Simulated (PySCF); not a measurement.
**Er(Cp)3: forces at shaken geometries**

How stiff is Er(Cp)3? Its atoms are displaced at random by several amounts. The species was built from a template and needn't be a known compound.

Method: PBE0, Er lcecp-1-SVP with ECP57, C def2-SVP, H def2-SVP; scalar-relativistic core potentials, no spin–orbit coupling; program: PySCF 2.14.0.

4 further runs of the same task are left out: 2 for a known fault of the program, 2 that didn't finish. Runs told in other sessions of the task aren't counted.

### 1 The starting structure

31 atoms, charge 0, spin multiplicity 1.

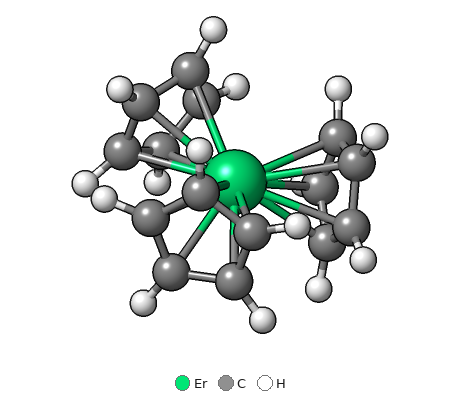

The structure; erbium green, carbon grey, hydrogen white.

Geometry (Å):

```
Er    0.0000    0.0000    0.0000
C     2.4365   -1.2141    0.0000
C     2.4007   -0.3858   -1.1434
C     2.3912    0.9652   -0.7056
C     2.3912    0.9652    0.7056
C     2.4007   -0.3858    1.1434
H     2.4728   -2.3018    0.0000
H     2.4385   -0.7226   -2.1807
H     2.4058    1.8436   -1.3502
H     2.4058    1.8436    1.3502
H     2.4385   -0.7226    2.1807
C    -0.1668    2.7171    0.0000
C    -0.8662    2.2719   -1.1434
C    -2.0315    1.5882   -0.7056
C    -2.0315    1.5882    0.7056
C    -0.8662    2.2719    1.1434
H     0.7570    3.2924    0.0000
H    -0.5935    2.4731   -2.1807
H    -2.7995    1.1617   -1.3502
H    -2.7995    1.1617    1.3502
H    -0.5935    2.4731    2.1807
C    -2.2697   -1.5030    0.0000
C    -1.5344   -1.8861   -1.1434
C    -0.3597   -2.5534   -0.7056
C    -0.3597   -2.5534    0.7056
C    -1.5344   -1.8861    1.1434
H    -3.2298   -0.9906    0.0000
H    -1.8450   -1.7505   -2.1807
H     0.3937   -3.0053   -1.3502
H     0.3937   -3.0053    1.3502
H    -1.8450   -1.7505    2.1807
```

Formal oxidation states: Er +3. Ligands: Cp is cyclopentadienyl. Each metal's 11 4f electrons lie in its core potential, so multiplicities, spins and levels count the valence alone. An earlier session relaxed this geometry at PBE0, Er lcecp-1-SVP with ECP57, C def2-SVP, H def2-SVP (singlet, point group C3h).

Its energy there is -617.847777 Eh.

### 2 Atoms moved at random, σ = 0.03 Å

File run.py (the lines that set the calculation):

```python
mol = gto.M(atom='''
Er    -0.01107     0.01814    -0.04327
C      2.47817    -1.19266     0.00185
C      2.42847    -0.38945    -1.16580
C      2.38810     0.95029    -0.74225
C      2.37511     0.95825     0.71856
C      2.37768    -0.41819     1.15270
H      2.45915    -2.27641    -0.01008
H      2.44128    -0.67918    -2.17431
H      2.44119     1.84759    -1.33746
H      2.39991     1.83197     1.30569
H      2.42978    -0.79453     2.20096
C     -0.21342     2.68097     0.01876
C     -0.86527     2.31621    -1.15928
C     -2.04720     1.64348    -0.71870
C     -2.06388     1.48419     0.62411
C     -0.85091     2.33001     1.17793
H      0.75860     3.31024     0.03019
H     -0.60992     2.47132    -2.14295
H     -2.77100     1.13292    -1.32754
H     -2.83258     1.17283     1.36323
H     -0.56442     2.47935     2.18091
C     -2.27433    -1.47976     0.02890
C     -1.54616    -1.86397    -1.12604
C     -0.38281    -2.62774    -0.73495
C     -0.34316    -2.58573     0.69475
C     -1.51890    -1.84729     1.14514
H     -3.19410    -1.00224    -0.00120
H     -1.85680    -1.72912    -2.17848
H      0.41927    -2.96739    -1.34292
H      0.40590    -3.02165     1.34626
H     -1.85669    -1.75248     2.21530''',
    basis={'Er': 'lcecp-1-SVP', 'C': 'def2-SVP', 'H': 'def2-SVP'},
    ecp={'Er': 'lcecp-1-SVP'},
    charge=0, spin=0)
mf = dft.RKS(mol, xc='PBE0')
mf.grids.atom_grid = (50, 194)  # f atoms: unpruned, at least (60, 302)
mf = mf.density_fit()  # fitting sets: Er AutoAux, C def2-universal-JKFIT, H def2-universal-JKFIT
mf.conv_tol = 1e-08; mf.max_cycle = 55
mf.kernel(dm0)  # dm0: the density of the relaxed state
```

Run with:

```console
> OMP_NUM_THREADS=8 python run.py
```

Standard output:

```text
init E= -617.756832709001
  HOMO = -0.219515270054341  LUMO = -0.0599120251202709  gap/eV = 4.34303
cycle= 1 E= -617.790771446469  delta_E= -0.0339  |g|= 0.168  |ddm|= 0.874
  HOMO = -0.203838268724928  LUMO = -0.0461581184168161  gap/eV = 4.29070
cycle= 2 E= -617.780776742308  delta_E= 0.00999  |g|= 0.259  |ddm|= 0.694
  HOMO = -0.209201127628466  LUMO = -0.049830651895693  gap/eV = 4.33669
cycle= 3 E= -617.798481076336  delta_E= -0.0177  |g|= 0.0387  |ddm|= 0.458
  HOMO = -0.210062617494589  LUMO = -0.050223434662179  gap/eV = 4.34945
cycle= 4 E= -617.798831392135  delta_E= -0.00035  |g|= 0.0137  |ddm|= 0.0811
  HOMO = -0.209832479718612  LUMO = -0.0500876087883118  gap/eV = 4.34688
cycle= 5 E= -617.798880291466  delta_E= -4.89e-05  |g|= 0.00241  |ddm|= 0.022
  HOMO = -0.20977786923182  LUMO = -0.0500875543547892  gap/eV = 4.34539
cycle= 6 E= -617.798881422976  delta_E= -1.13e-06  |g|= 0.00155  |ddm|= 0.00537
  HOMO = -0.209819427739548  LUMO = -0.050082241865022  gap/eV = 4.34667
cycle= 7 E= -617.798882094087  delta_E= -6.71e-07  |g|= 0.000243  |ddm|= 0.00234
  HOMO = -0.209827889051908  LUMO = -0.0500933247535222  gap/eV = 4.34660
cycle= 8 E= -617.798882109739  delta_E= -1.57e-08  |g|= 0.000107  |ddm|= 0.000514
  HOMO = -0.209823164830782  LUMO = -0.0500895768770935  gap/eV = 4.34657
cycle= 9 E= -617.798882112928  delta_E= -3.19e-09  |g|= 3.29e-05  |ddm|= 0.000202
  HOMO = -0.209822671733431  LUMO = -0.0500886041282715  gap/eV = 4.34659
Extra cycle  E= -617.79888211249  delta_E= 4.37e-10  |g|= 5.41e-05  |ddm|= 0.00016
converged SCF energy = -617.79888211249
```

It took 37 s on 8 threads of Arm Neoverse V1, shared host.

Read off: E = -617.798882 Eh (+1.331 eV from the relaxed state), HOMO -5.71 eV, LUMO -1.36 eV, Mulliken charge on Er1 +0.70 e, largest force component 5.005 eV/Å. 

```
atom      Fx      Fy  Fz (eV/Å)
 Er1   0.151  -0.256      0.225
  C2  -0.505  -1.070     -0.946
  C3  -0.087   0.526      1.809
  C4   0.076   0.234      2.421
  C5  -0.147  -1.765     -2.209
  C6   0.371   1.351      0.585
  H7   0.148  -0.242      0.003
  H8   0.144  -0.762     -1.527
  H9  -0.059   0.279     -0.391
 H10  -0.010   1.127      0.951
 H11  -0.112   0.335     -0.766
 C12   3.738   3.221     -0.193
 C13  -1.699  -1.425      2.524
 C14   0.126  -0.677     -1.822
 C15   1.940   2.766      5.005
 C16  -3.490  -3.401     -2.633
 H17  -1.545  -1.059     -0.125
 H18   0.813   0.640     -2.435
 H19  -0.440   0.013     -0.736
 H20   0.246  -0.196     -0.954
 H21   0.330   0.245      1.330
 C22   2.164  -1.089     -0.886
 C23   0.401  -0.697     -0.680
 C24  -1.169   1.745      1.981
 C25  -1.309   0.778     -0.612
 C26   0.666  -0.992      1.260
 H27  -1.891   1.047      0.129
 H28  -0.012  -0.004      0.468
 H29   0.569  -0.566     -0.827
 H30   0.138  -0.102      0.087
 H31   0.453  -0.004     -1.036
```

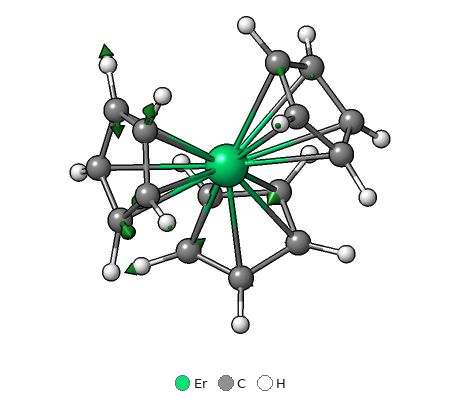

Forces as arrows, the longest for the largest force.

### 3 Atoms moved at random, σ = 0.1 Å

File run.py (the lines that set the calculation):

```python
mol = gto.M(atom='''
Er     0.01609     0.02021     0.08533
C      2.41635    -1.23521    -0.04025
C      2.31018    -0.39882    -1.17852
C      2.48513     0.97796    -0.70240
C      2.33003     0.99364     0.91295
C      2.63062    -0.48514     1.14551
H      2.54752    -2.32275    -0.01094
H      2.44144    -0.54736    -2.10868
H      2.19116     1.99434    -1.28130
H      2.32388     1.91532     1.10484
H      2.33243    -0.73611     2.14823
C     -0.02439     2.64354     0.10022
C     -1.00981     2.46572    -1.00753
C     -2.08514     1.43784    -0.65184
C     -2.01311     1.66214     0.61621
C     -0.86138     2.65326     1.08611
H      0.67581     3.22155     0.04380
H     -0.68014     2.43018    -2.25088
H     -2.67199     1.18494    -1.26409
H     -2.82347     1.11643     1.45986
H     -0.60009     2.49937     2.09239
C     -2.09540    -1.60556     0.05421
C     -1.57145    -1.87268    -1.22912
C     -0.47079    -2.68010    -0.60740
C     -0.30915    -2.56278     0.58760
C     -1.42870    -1.93332     1.05477
H     -3.02708    -1.09845     0.10142
H     -1.85389    -1.75693    -2.27327
H      0.25629    -3.10442    -1.43391
H      0.25769    -3.02944     1.31949
H     -1.68866    -1.84737     2.12720''',
    basis={'Er': 'lcecp-1-SVP', 'C': 'def2-SVP', 'H': 'def2-SVP'},
    ecp={'Er': 'lcecp-1-SVP'},
    charge=0, spin=0)
mf = dft.RKS(mol, xc='PBE0')
mf.grids.atom_grid = (50, 194)  # f atoms: unpruned, at least (60, 302)
mf = mf.density_fit()  # fitting sets: Er AutoAux, C def2-universal-JKFIT, H def2-universal-JKFIT
mf.conv_tol = 1e-08; mf.max_cycle = 55
mf.kernel(dm0)  # dm0: the density of the relaxed state
```

Run with:

```console
> OMP_NUM_THREADS=8 python run.py
```

Standard output:

```text
init E= -616.862589842041
  HOMO = -0.401425745142723  LUMO = -0.271344527764645  gap/eV = 3.53969
cycle= 1 E= -617.14884746717  delta_E= -0.286  |g|= 0.818  |ddm|= 2.92
  HOMO = -0.0745194900534187  LUMO = -0.0209329104340181  gap/eV = 1.45817
cycle= 2 E= -616.862903706771  delta_E= 0.286  |g|= 1.29  |ddm|= 3.31
  HOMO = -0.202685037353781  LUMO = -0.0459226359661642  gap/eV = 4.26572
cycle= 3 E= -617.32823312805  delta_E= -0.465  |g|= 0.21  |ddm|= 2.05
  HOMO = -0.209240784913497  LUMO = -0.063722840417185  gap/eV = 3.95974
cycle= 4 E= -617.340000960474  delta_E= -0.0118  |g|= 0.0554  |ddm|= 0.475
  HOMO = -0.208838162128483  LUMO = -0.0604616710159647  gap/eV = 4.03753
cycle= 5 E= -617.340723016825  delta_E= -0.000722  |g|= 0.0233  |ddm|= 0.112
  HOMO = -0.209792078503616  LUMO = -0.0607846424131608  gap/eV = 4.05470
cycle= 6 E= -617.340858862705  delta_E= -0.000136  |g|= 0.0054  |ddm|= 0.0352
  HOMO = -0.209768839880667  LUMO = -0.0607579658170998  gap/eV = 4.05479
cycle= 7 E= -617.340865904589  delta_E= -7.04e-06  |g|= 0.0021  |ddm|= 0.0118
  HOMO = -0.209778135698102  LUMO = -0.0608125180132078  gap/eV = 4.05356
cycle= 8 E= -617.340867072156  delta_E= -1.17e-06  |g|= 0.000501  |ddm|= 0.00427
  HOMO = -0.209785256638618  LUMO = -0.0607918327747061  gap/eV = 4.05432
cycle= 9 E= -617.340867139465  delta_E= -6.73e-08  |g|= 0.000228  |ddm|= 0.00115
  HOMO = -0.20978130562712  LUMO = -0.0607943318200164  gap/eV = 4.05414
cycle= 10 E= -617.340867152911  delta_E= -1.34e-08  |g|= 7.75e-05  |ddm|= 0.000383
  HOMO = -0.209785246238088  LUMO = -0.0607958991537085  gap/eV = 4.05421
cycle= 11 E= -617.340867154475  delta_E= -1.56e-09  |g|= 3.19e-05  |ddm|= 0.000162
  HOMO = -0.209783515137032  LUMO = -0.0607980727804556  gap/eV = 4.05410
Extra cycle  E= -617.340867153651  delta_E= 8.24e-10  |g|= 6.36e-05  |ddm|= 0.000159
converged SCF energy = -617.340867153651
```

It took 39 s on 8 threads of Arm Neoverse V1, shared host.

It gives: E = -617.340867 Eh (+13.794 eV from the relaxed state), HOMO -5.71 eV, LUMO -1.65 eV, Mulliken charge on Er1 +0.71 e, largest force component 19.041 eV/Å. 

```
atom      Fx       Fy  Fz (eV/Å)
 Er1   0.076    0.085     -0.473
  C2   1.246   -0.183      0.809
  C3   0.552    4.289      8.049
  C4  -3.444    0.884      2.411
  C5   2.036  -10.972     -9.180
  C6  -3.185    3.888      0.069
  H7  -0.323    0.151     -0.281
  H8   0.605   -2.023     -7.404
  H9   1.161   -2.588      0.931
 H10   0.350    7.720      3.752
 H11   0.727   -1.311      0.824
 C12  -8.685   -3.116     -6.469
 C13   3.117   -4.233     -6.176
 C14  11.696    8.393      3.785
 C15  -2.046   -0.144     11.306
 C16  -5.980   -6.465      4.235
 H17   9.112    6.569     -0.994
 H18  -0.645    0.474      3.460
 H19  -9.202   -4.500     -8.994
 H20   2.386    1.888     -2.250
 H21   0.318    0.684      2.158
 C22  -8.898    5.010     -8.047
 C23   2.784   -1.963      3.658
 C24   2.198   -1.252    -19.041
 C25   2.018   -0.591     11.408
 C26   2.486   -0.484      9.509
 H27  -1.261    0.684      0.424
 H28  -0.249   -0.067      0.255
 H29  -0.926    0.274      1.996
 H30   2.039   -1.209      0.843
 H31  -0.063    0.109     -0.572
```

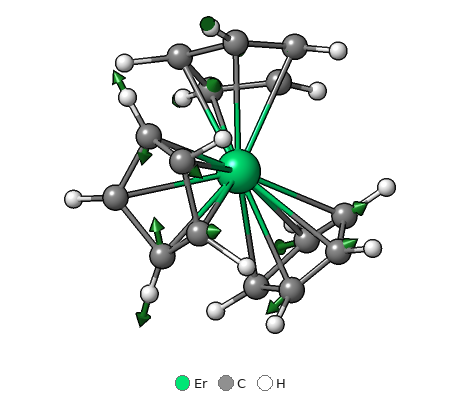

Forces as arrows, the longest for the largest force.

### 4 Atoms moved at random, σ = 0.1 Å

File run.py (the lines that set the calculation):

```python
mol = gto.M(atom='''
Er    -0.05004     0.13201    -0.13170
C      2.35157    -1.21056    -0.01453
C      2.35028    -0.42414    -1.25564
C      2.40395     0.90460    -0.63337
C      2.33977     1.02350     0.79809
C      2.34344    -0.46825     1.05934
H      2.45710    -2.39405     0.11986
H      2.43660    -0.69156    -2.29472
H      2.42174     1.80220    -1.34722
H      2.45044     1.92271     1.39504
H      2.48388    -0.61323     2.32158
C     -0.52946     2.77485    -0.15512
C     -0.87006     2.17297    -1.00334
C     -2.05762     1.59267    -0.53200
C     -1.91757     1.59408     0.65656
C     -0.73830     2.41802     1.18337
H      0.68122     3.15083     0.12380
H     -0.57166     2.39640    -2.18554
H     -2.65759     1.04807    -1.46280
H     -3.03371     1.04478     1.35443
H     -0.60750     2.35735     2.14676
C     -2.24458    -1.44753     0.04080
C     -1.40999    -1.86213    -1.09170
C     -0.19420    -2.50104    -0.91081
C     -0.25382    -2.25422     0.88251
C     -1.54706    -2.02440     1.11400
H     -3.38921    -1.10331    -0.00815
H     -1.83644    -1.60580    -2.30524
H      0.63482    -2.97825    -1.45413
H      0.30234    -2.98481     1.27133
H     -1.74834    -1.77178     2.31856''',
    basis={'Er': 'lcecp-1-SVP', 'C': 'def2-SVP', 'H': 'def2-SVP'},
    ecp={'Er': 'lcecp-1-SVP'},
    charge=0, spin=0)
mf = dft.RKS(mol, xc='PBE0')
mf.grids.atom_grid = (50, 194)  # f atoms: unpruned, at least (60, 302)
mf = mf.density_fit()  # fitting sets: Er AutoAux, C def2-universal-JKFIT, H def2-universal-JKFIT
mf.conv_tol = 1e-08; mf.max_cycle = 55
mf.kernel(dm0)  # dm0: the density of the relaxed state
```

Run with:

```console
> OMP_NUM_THREADS=8 python run.py
```

Standard output:

```text
init E= -616.463255246892
  HOMO = -0.519041988046526  LUMO = -0.377047381276029  gap/eV = 3.86387
cycle= 1 E= -616.932789091131  delta_E= -0.47  |g|= 0.972  |ddm|= 3.68
  HOMO = -0.0833410161700936  LUMO = 0.0209547044982674  gap/eV = 2.83803
cycle= 2 E= -616.520197239154  delta_E= 0.413  |g|= 1.59  |ddm|= 4.82
  HOMO = -0.190341720129803  LUMO = -0.0359468147431379  gap/eV = 4.20130
cycle= 3 E= -617.202525625238  delta_E= -0.682  |g|= 0.208  |ddm|= 2.86
  HOMO = -0.204021357757409  LUMO = -0.0479786855039492  gap/eV = 4.24614
cycle= 4 E= -617.211466619901  delta_E= -0.00894  |g|= 0.103  |ddm|= 0.485
  HOMO = -0.203724111087229  LUMO = -0.0451831049026268  gap/eV = 4.31412
cycle= 5 E= -617.214245130659  delta_E= -0.00278  |g|= 0.0305  |ddm|= 0.211
  HOMO = -0.202981902042778  LUMO = -0.0453777048268229  gap/eV = 4.28863
cycle= 6 E= -617.214461619496  delta_E= -0.000216  |g|= 0.012  |ddm|= 0.068
  HOMO = -0.203341435927319  LUMO = -0.0455496562875766  gap/eV = 4.29373
cycle= 7 E= -617.214499665638  delta_E= -3.8e-05  |g|= 0.00276  |ddm|= 0.0264
  HOMO = -0.20346028674023  LUMO = -0.0456117647369823  gap/eV = 4.29528
cycle= 8 E= -617.214501526137  delta_E= -1.86e-06  |g|= 0.00111  |ddm|= 0.00744
  HOMO = -0.203415392681773  LUMO = -0.0455815369596895  gap/eV = 4.29488
cycle= 9 E= -617.214501865802  delta_E= -3.4e-07  |g|= 0.000392  |ddm|= 0.00242
  HOMO = -0.203411273149733  LUMO = -0.045581970323104  gap/eV = 4.29475
cycle= 10 E= -617.214501907097  delta_E= -4.13e-08  |g|= 0.000147  |ddm|= 0.000871
  HOMO = -0.20341518265041  LUMO = -0.0455837674694237  gap/eV = 4.29481
cycle= 11 E= -617.214501913416  delta_E= -6.32e-09  |g|= 4.95e-05  |ddm|= 0.000366
  HOMO = -0.203412932973647  LUMO = -0.0455849525013488  gap/eV = 4.29472
Extra cycle  E= -617.21450191205  delta_E= 1.37e-09  |g|= 8.72e-05  |ddm|= 0.000218
converged SCF energy = -617.21450191205
```

Wall time 40 s (8 threads of Arm Neoverse V1, shared host).

Read off: E = -617.214502 Eh (+17.232 eV from the relaxed state), HOMO -5.54 eV, LUMO -1.24 eV, Mulliken charge on Er1 +0.69 e, largest force component 29.676 eV/Å. 

```
atom      Fx       Fy  Fz (eV/Å)
 Er1   1.377   -1.911      1.489
  C2   1.017   -5.814     -3.981
  C3  -0.097    1.631      4.913
  C4  -0.202    2.785     -2.996
  C5   0.029   -4.300     -3.749
  C6   0.563    5.637      9.187
  H7  -0.398    2.677     -0.686
  H8   0.015   -0.143     -0.320
  H9   0.078   -0.912      1.050
 H10  -0.062   -0.193      0.243
 H11  -0.633   -0.818     -3.961
 C12  21.805   19.531     27.042
 C13  -9.423  -11.928    -29.676
 C14  -3.697   -3.831    -17.718
 C15  -5.011   -1.958     19.275
 C16  -7.233   -3.852     -7.342
 H17  -2.592    0.276     -2.453
 H18  -0.945   -0.851      2.946
 H19   0.610    1.245      3.316
 H20   3.866    1.639     -1.654
 H21   1.670    1.072      5.557
 C22  -1.460   -1.173     -1.489
 C23  -2.422    0.816     -5.705
 C24  -1.373    2.060      5.569
 C25   0.948   -0.968     -7.089
 C26  -2.537    3.851      5.187
 H27   2.971   -0.726      0.050
 H28   1.116   -0.787      3.559
 H29  -0.605    0.505     -0.073
 H30   2.857   -2.552      2.654
 H31  -0.232   -1.009     -3.147
```

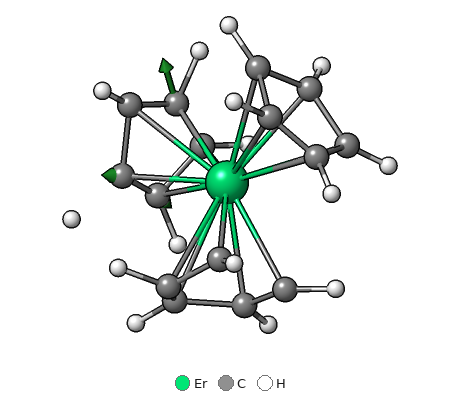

Forces as arrows, the longest for the largest force.

### 5 The displacements side by side

| σ (Å) | energy rise (eV) | harmonic estimate −½ F·u (eV) | largest force component (eV/Å) |
| --- | --- | --- | --- |
| 0.03 | 1.331 | 1.274 | 5.01 |
| 0.1 | 13.794 | 13.430 | 19.04 |
| 0.1 | 17.232 | 16.344 | 29.68 |

Every displacement raises the energy. For a harmonic well the rise equals −½ F·u; the two differ by at most 5 % here (a move with σ = 0.1 Å), from anharmonicity, the grid and the small forces left at the relaxed point. The largest moves cost over 1 eV, far outside the harmonic range, so agreement there can come from errors that cancel between squeezed and stretched bonds. These are double-zeta-type bases without diffuse functions. Spin–orbit coupling is left out. The core potential fixes the 4f count, so no charge can pass from the ligands into that shell.
